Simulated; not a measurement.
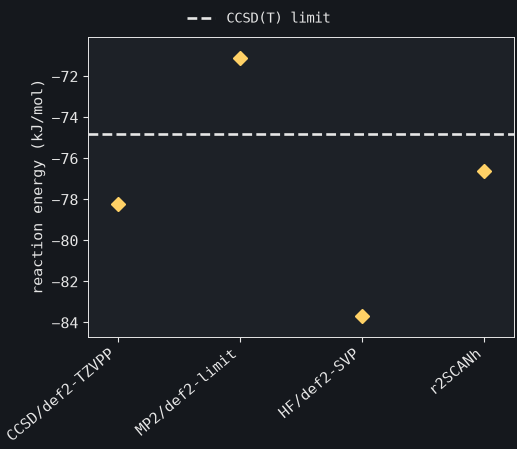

Electronic reaction energy of B₂H₄S (BSB) + CH₇NSi (C[SiH2]N) → CH₈BNSi (BN[SiH2]C) + BH₃S (BS) (SMILES in brackets) at several levels (functionals in def2-TZVPP unless a basis is named), isolated molecules at PBE0-D4 triple-zeta geometries, minima by their frequencies, no zero-point or thermal terms. The line is frozen-core CCSD(T) at the basis limit (MP2 extrapolated from triple and quadruple zeta, plus CCSD(T) less MP2 in a smaller set). The distance of CCSD/def2-TZVPP and HF/def2-SVP to the limit includes basis error.

### What range do the values span, the line included?

From −83.7 kJ/mol (HF/def2-SVP) to −71.1 kJ/mol (MP2/def2-limit).

### What do zero-point energy and temperature add?

Zero-point change 0.3 kJ/mol; at 298.15 K and 1 bar the CCSD(T) limit plus thermal terms gives an enthalpy of reaction of −75.8 and a free energy of −75.7 kJ/mol (harmonic PBE0-D4 modes, ideal gas).

Known limits of this run: one conformer of each flexible molecule.
